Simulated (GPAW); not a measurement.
**CuH₂ (charge −1): property calculation**

CuH₂, charge −1, computed with vdW-DF/dzp, RKS, scalar-relativistic datasets (GPAW 26.7.0).

The atoms were displaced at random from an optimised geometry.

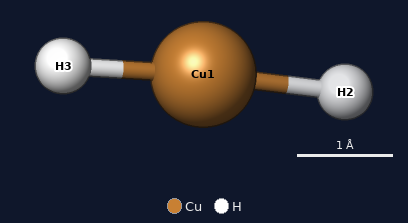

**Figure 1.** The structure (ball-and-stick view, seen at a tilt; atoms are numbered from 1 in the order of the input). Sticks mark near contacts. Bond lengths as drawn: Cu–H 1.53 to 1.54 Å.

### Input file (CuH2.py)
```python
import numpy as np
from ase import Atoms
from ase.units import Bohr
from gpaw import GPAW

positions_bohr = np.array(
              [[ -0.044507,  -0.060961,   0.006637],
               [ -0.250183,   0.122496,   2.912661],
               [  0.189162,  -0.058978,  -2.875320]])
atoms = Atoms('CuHH', positions=positions_bohr * Bohr)
atoms.center(vacuum=4.5)

calculator = GPAW(mode='lcao',
                  basis='dzp',
                  h=0.2,
                  xc={'name': 'vdW-DF', 'backend': 'libvdwxc'},
                  charge=-1,
                  occupations={'name': 'fermi-dirac', 'width': 0.02},
                  maxiter=120,
                  poissonsolver={'name': 'fast'},
                  txt='-')
atoms.calc = calculator

energy = atoms.get_potential_energy()
print(f'Energy                  {energy:.5f} eV')
homo, lumo = calculator.get_homo_lumo()
print(f'HOMO = {homo:.3f} eV')
print(f'LUMO: {lumo:.3f} eV')
print(f'Gap = {lumo - homo:.3f} eV')
```

Run as:
```bash
python CuH2.py
```

### What the program printed
```
__  _  _
 | _ |_)|_||  |
 |__||  | ||/\| - 26.7.0

units:  Angstrom and eV
cores:  1
OpenMP: False

Versions:
  Python: 3.12.14
  ASE:    3.29.0
  Numpy:  2.5.5
  Scipy:  1.18.1
  Libxc:  7.0.0

Input parameters:
  mode=LCAO(),
  basis={'default': 'dzp'},
  charge=-1,
  h=0.2,
  maxiter=120,
  occupations=Occupations(name='fermi-dirac', width=0.02),
  poissonsolver=PoissonSolver(name='fast'),
  xc=XC(name='vdW-DF', backend='libvdwxc')
       .----------------------.
      /|                      |
     / |                      |
    /  |                      |
   /   |                      |
  /    |                      |
 *     |                      |
 |     |                      |
 |     |                      |
 |     |       H              |
 |     |                      |
 |     |       Cu             |
 |     |        H             |
 |     |                      |
 |     |                      |
 |     .----------------------.
 |    /                      /
 |   /                      /
 |  /                      /
 | /                      /
 |/                      /
 *----------------------*

Atoms  # Å, Bohr magnetons
|   | symbol |        x |        y |        z |    initial magnetic moments |
|---|--------|----------|----------|----------|-----------------------------|
| 0 |     Cu | 4.608839 | 4.500000 | 6.025066 | ( 0.0000,  0.0000,  0.0000) |
| 1 |      H | 4.500000 | 4.597081 | 7.562868 | ( 0.0000,  0.0000,  0.0000) |
| 2 |      H | 4.732491 | 4.501049 | 4.500000 | ( 0.0000,  0.0000,  0.0000) |

Unit cell  # Å
| periodic |        x |        y |         z |   lengths |    angles |
|----------|----------|----------|-----------|-----------|-----------|
|       no | 9.232491 | 0.000000 |  0.000000 |  9.232491 | 90.000000 |
|       no | 0.000000 | 9.097081 |  0.000000 |  9.097081 | 90.000000 |
|       no | 0.000000 | 0.000000 | 12.062868 | 12.062868 | 90.000000 |

Number of symmetries: 1
Symmetry operations  # r_c * U_cc + t_c -> r_c
|   | kind |            matrix            |
|---|------|------------------------------|
| 0 |  E   |  1, 0, 0,  0, 1, 0,  0, 0, 1 |

BZ-sampling:
  Number of BZ points: 1
  Number of IBZ points: 1

  Monkhorst-Pack size: [1, 1, 1]
  Monkhorst-Pack shift: [0, 0, 0]

K-points  # in reciprocal-cell coordinates
|   |                                coordinates |     weight |
|---|--------------------------------------------|------------|
| 0 | (  0.00000000,   0.00000000,   0.00000000) | 1.00000000 |

basis functions: 25
Spin-components: 1 (collinear spins)
Bands:           11
Projectors:      12
Spin-degeneracy: 2
Datatype:        <class 'float'>

  Storage: CPU
  Wave functions: 2_200 bytes (2_200 per core)

Parallelization:
  kpt:    1
  domain: 1
  band:   1

Density:
  Valence electrons: 13.0
  Components: 1
  Grid points: [48 44 60]
  Charge: -1.0  # |e|

Potential:
  Grid points: [48 44 60]

species:
  Cu:
    name:    Copper
    Z:       29.0
    valence: 11
    core:    18
    charge:  0.0  # [|e|]
    file:    Cu.revPBE.gz
    compensation charges:
      type: gauss
      rc: 0.33  # [Å]
      lmax: 2
    cutoffs:
      filter: 2.06  # [Å]
      core: 2.43  # [Å]
    projectors
    | kind |    occ | energy [eV] | rcut [Å] |
    |------|--------|-------------|----------|
    |   4s |  1.000 |      -4.507 |    1.164 |
    |   4p |  0.000 |      -0.684 |    1.164 |
    |   3d | 10.000 |      -4.958 |    1.058 |
    |    s |        |      22.704 |    1.164 |
    |    p |        |      26.527 |    1.164 |
    |    d |        |      22.253 |    1.058 |

    LCAO basis set for Cu:
      Name: dzp
      File: Cu.dzp.basis.gz
      Number of radial functions: 5
      Number of spherical harmonics: 15
        l=0, rc=8.9688 Bohr: 4s-sz confined orbital
        l=2, rc=5.1719 Bohr: 3d-sz confined orbital
        l=0, rc=5.3281 Bohr: 4s-dz split-valence wave
        l=2, rc=3.1406 Bohr: 3d-dz split-valence wave
        l=1, rc=8.9688 Bohr: p-type Gaussian polarization
      Number of RI-basis functions 0

  H:
    name:    Hydrogen
    Z:       1.0
    valence: 1
    core:    0
    charge:  0.0  # [|e|]
    file:    H.revPBE.gz
    compensation charges:
      type: gauss
      rc: 0.15  # [Å]
      lmax: 2
    cutoffs:
      filter: 0.85  # [Å]
      core: 0.53  # [Å]
    projectors
    | kind |    occ | energy [eV] | rcut [Å] |
    |------|--------|-------------|----------|
    |   1s |  1.000 |      -6.547 |    0.476 |
    |    s |        |      20.664 |    0.476 |
    |    p |        |       0.000 |    0.476 |

    LCAO basis set for H:
      Name: dzp
      File: H.dzp.basis.gz
      Number of radial functions: 3
      Number of spherical harmonics: 5
        l=0, rc=6.4219 Bohr: 1s-sz confined orbital
        l=0, rc=3.6094 Bohr: 1s-dz split-valence wave
        l=1, rc=6.4219 Bohr: p-type Gaussian polarization
      Number of RI-basis functions 0

Reference energy: -45050.841961  # eV

eigensolver:
  <gpaw.new.lcao.eigensolver.LCAOEigensolver object at 0x7ff98b362840>
density mixing:
  MSR1-Mixer
  Pratt-step length: 0.05
  Maximum mixing coefficient: 0.75
  Old densities: 10
  SVD Regularization: 0.005
  Good broyden scale: 1.0
  Trust region scale: 1.0
  Backstep threshold: 4.0
  History deletion threshold: 6.0
  Fourier metric: weight=20.0, sigma=0.015

occupation numbers:
  Fermi-Dirac:
    width: 0.0200  # eV

FastPoissonSolver using
    Stencil: 6*3+1=19 point O(h^6) finite-difference Laplacian
    FFT axes: []
    FST axes: [np.int64(1), np.int64(0), np.int64(2)]

xc functional:
  name: vdW-DF with libvdwxc
  Mode: serial
  Semilocal: GGA_X_PBE_R+LDA_C_PW with 2 nearest neighbor stencil
  Local blocksize: 96 x 88 x 120
  PAW datasets: revPBE
interpolation: tri-quintic # 5. degree polynomial

       .----------------------.
      /|                      |
     / |                      |
    /  |                      |
   /   |                      |
  /    |                      |
 *     |                      |
 |     |                      |
 |     |                      |
 |     |       H              |
 |     |                      |
 |     |       Cu             |
 |     |        H             |
 |     |                      |
 |     |                      |
 |     .----------------------.
 |    /                      /
 |   /                      /
 |  /                      /
 | /                      /
 |/                      /
 *----------------------*

Atoms  # Å, Bohr magnetons
|   | symbol |        x |        y |        z |    initial magnetic moments |
|---|--------|----------|----------|----------|-----------------------------|
| 0 |     Cu | 4.608839 | 4.500000 | 6.025066 | ( 0.0000,  0.0000,  0.0000) |
| 1 |      H | 4.500000 | 4.597081 | 7.562868 | ( 0.0000,  0.0000,  0.0000) |
| 2 |      H | 4.732491 | 4.501049 | 4.500000 | ( 0.0000,  0.0000,  0.0000) |

Unit cell  # Å
| periodic |        x |        y |         z |   lengths |    angles |
|----------|----------|----------|-----------|-----------|-----------|
|       no | 9.232491 | 0.000000 |  0.000000 |  9.232491 | 90.000000 |
|       no | 0.000000 | 9.097081 |  0.000000 |  9.097081 | 90.000000 |
|       no | 0.000000 | 0.000000 | 12.062868 | 12.062868 | 90.000000 |

Number of symmetries: 1
Symmetry operations  # r_c * U_cc + t_c -> r_c
|   | kind |            matrix            |
|---|------|------------------------------|
| 0 |  E   |  1, 0, 0,  0, 1, 0,  0, 0, 1 |

BZ-sampling:
  Number of BZ points: 1
  Number of IBZ points: 1

  Monkhorst-Pack size: [1, 1, 1]
  Monkhorst-Pack shift: [0, 0, 0]

K-points  # in reciprocal-cell coordinates
|   |                                coordinates |     weight |
|---|--------------------------------------------|------------|
| 0 | (  0.00000000,   0.00000000,   0.00000000) | 1.00000000 |

basis functions: 25
Spin-components: 1 (collinear spins)
Bands:           11
Projectors:      12
Spin-degeneracy: 2
Datatype:        <class 'float'>

  Storage: CPU
  Wave functions: 2_200 bytes (2_200 per core)

Parallelization:
  kpt:    1
  domain: 1
  band:   1

Density:
  Valence electrons: 13.0
  Components: 1
  Grid points: [48 44 60]
  Charge: -1.0  # |e|

Potential:
  Grid points: [48 44 60]

species:
  Cu:
    name:    Copper
    Z:       29.0
    valence: 11
    core:    18
    charge:  0.0  # [|e|]
    file:    Cu.revPBE.gz
    compensation charges:
      type: gauss
      rc: 0.33  # [Å]
      lmax: 2
    cutoffs:
      filter: 2.06  # [Å]
      core: 2.43  # [Å]
    projectors
    | kind |    occ | energy [eV] | rcut [Å] |
    |------|--------|-------------|----------|
    |   4s |  1.000 |      -4.507 |    1.164 |
    |   4p |  0.000 |      -0.684 |    1.164 |
    |   3d | 10.000 |      -4.958 |    1.058 |
    |    s |        |      22.704 |    1.164 |
    |    p |        |      26.527 |    1.164 |
    |    d |        |      22.253 |    1.058 |

    LCAO basis set for Cu:
      Name: dzp
      File: Cu.dzp.basis.gz
      Number of radial functions: 5
      Number of spherical harmonics: 15
        l=0, rc=8.9688 Bohr: 4s-sz confined orbital
        l=2, rc=5.1719 Bohr: 3d-sz confined orbital
        l=0, rc=5.3281 Bohr: 4s-dz split-valence wave
        l=2, rc=3.1406 Bohr: 3d-dz split-valence wave
        l=1, rc=8.9688 Bohr: p-type Gaussian polarization
      Number of RI-basis functions 0

  H:
    name:    Hydrogen
    Z:       1.0
    valence: 1
    core:    0
    charge:  0.0  # [|e|]
    file:    H.revPBE.gz
    compensation charges:
      type: gauss
      rc: 0.15  # [Å]
      lmax: 2
    cutoffs:
      filter: 0.85  # [Å]
      core: 0.53  # [Å]
    projectors
    | kind |    occ | energy [eV] | rcut [Å] |
    |------|--------|-------------|----------|
    |   1s |  1.000 |      -6.547 |    0.476 |
    |    s |        |      20.664 |    0.476 |
    |    p |        |       0.000 |    0.476 |

    LCAO basis set for H:
      Name: dzp
      File: H.dzp.basis.gz
      Number of radial functions: 3
      Number of spherical harmonics: 5
        l=0, rc=6.4219 Bohr: 1s-sz confined orbital
        l=0, rc=3.6094 Bohr: 1s-dz split-valence wave
        l=1, rc=6.4219 Bohr: p-type Gaussian polarization
      Number of RI-basis functions 0

Reference energy: -45050.841961  # eV

eigensolver:
  <gpaw.new.lcao.eigensolver.LCAOEigensolver object at 0x7ff98b3f13d0>
density mixing:
  MSR1-Mixer
  Pratt-step length: 0.05
  Maximum mixing coefficient: 0.75
  Old densities: 10
  SVD Regularization: 0.005
  Good broyden scale: 1.0
  Trust region scale: 1.0
  Backstep threshold: 4.0
  History deletion threshold: 6.0
  Fourier metric: weight=20.0, sigma=0.015

occupation numbers:
  Fermi-Dirac:
    width: 0.0200  # eV

FastPoissonSolver using
    Stencil: 6*3+1=19 point O(h^6) finite-difference Laplacian
    FFT axes: []
    FST axes: [np.int64(1), np.int64(0), np.int64(2)]

xc functional:
  name: vdW-DF with libvdwxc
  Mode: serial
  Semilocal: GGA_X_PBE_R+LDA_C_PW with 2 nearest neighbor stencil
  Local blocksize: 96 x 88 x 120
  PAW datasets: revPBE
interpolation: tri-quintic # 5. degree polynomial

Initialization done in: 7.299 s

convergence criteria:
- Maximum [total energy] change in last 3 cyles: 0.0005 eV / valence electron
- Maximum integral of absolute [dens]ity change: 0.0001 electrons / valence electron
- Maximum integral of absolute [eigenst]ate change: 4e-08 eV^2 / valence electron
maximum number of iterations: 120

SCF iterations
|iter     |     time |      energy | eigst |  dens |
|---------|----------|-------------|-------|-------|
|iter:   1| 00:00:07 |  -41.746742 |      c|       |
|iter:   2| 00:00:09 |  -41.087751 |      c| -0.87 |
|iter:   3| 00:00:11 |  -40.369628 |      c| -1.02 |
|iter:   4| 00:00:12 |  -40.333985 |      c| -1.53 |
|iter:   5| 00:00:14 |  -40.323646 |      c| -1.73 |
|iter:   6| 00:00:16 |  -40.322281 |      c| -2.37 |
|iter:   7| 00:00:18 |  -40.322287c|      c| -2.88 |
|iter:   8| 00:00:20 |  -40.322264c|      c| -3.53 |
|iter:   9| 00:00:22 |  -40.322260c|      c| -4.51c|

Converged in 9 steps
SCF loop duration: 14.536 s (1.615 s/step)
Energy contributions relative to reference atoms: (reference = -45050.841961)

Energy contributions:
  Kinetic:           3.503836
  Coulomb:          -0.124157
  Zero:              0.008498
  External:          0.000000
  Xc:              -43.710437
  Entropy:          -0.000000
  Spinorbit:         0.000000
  ----------------------------
  Free energy:     -40.322260
  Extrapolated:    -40.322260

dipole moment: (-4.613884, -4.536147, -6.034804)  # |e|*Ang

Fermi level: 7.012
Eigenvalues  # (at kpt = [0.000, 0.000, 0.000])
| band index |      eig [eV] | occ [0-2] |
|------------|---------------|-----------|
|          0 |        -1.324 |     2.000 |
|          1 |         0.867 |     2.000 |
|          2 |         1.839 |     2.000 |
|          3 |         1.887 |     2.000 |
|          4 |         1.898 |     2.000 |
|          5 |         2.075 |     2.000 |
|          6 |         2.075 |     2.000 |
|          7 |         7.686 |     0.000 |
|          8 |        11.203 |     0.000 |
|          9 |        14.216 |     0.000 |
|         10 |        14.230 |     0.000 |

Gap: 5.611 eV
Transition (v -> c):
  (s=0, k=0, n=6, [0.00, 0.00, 0.00]) -> (s=0, k=0, n=7, [0.00, 0.00, 0.00])
No difference between direct/indirect transitions
vacuum-level: 0.000  # V
Energy                  -40.32226 eV
HOMO = 2.075 eV
LUMO: 7.686 eV
Gap = 5.611 eV
```

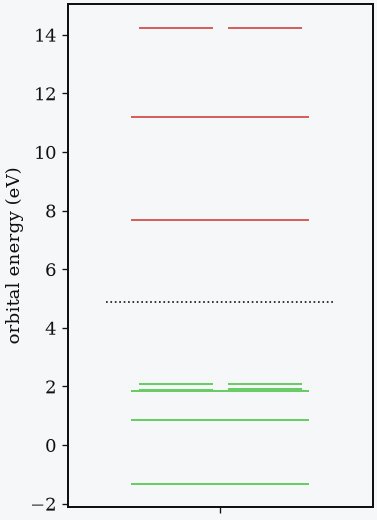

**Figure 2.** Orbital energies near the frontier; the dotted line parts filled from empty levels, and levels within 0.02 eV of each other stand side by side. Highest filled 2.07 eV, lowest empty 7.69 eV, 5.62 eV apart.

### Summary

| quantity | value |
| --- | --- |
| outcome | converged |
| energy relative to the program's reference atoms | −40.3223 eV |
| basis functions | 25 |
| HOMO | 2.07 eV |
| LUMO | 7.69 eV |
| hardware | 1 thread of Intel Xeon @ 2.70GHz, 189 GiB of memory available, shared host |
| wall time | 23 s |
| peak memory | 0.76 GiB |

Further notes kept with the run: highest occupied level above vacuum.
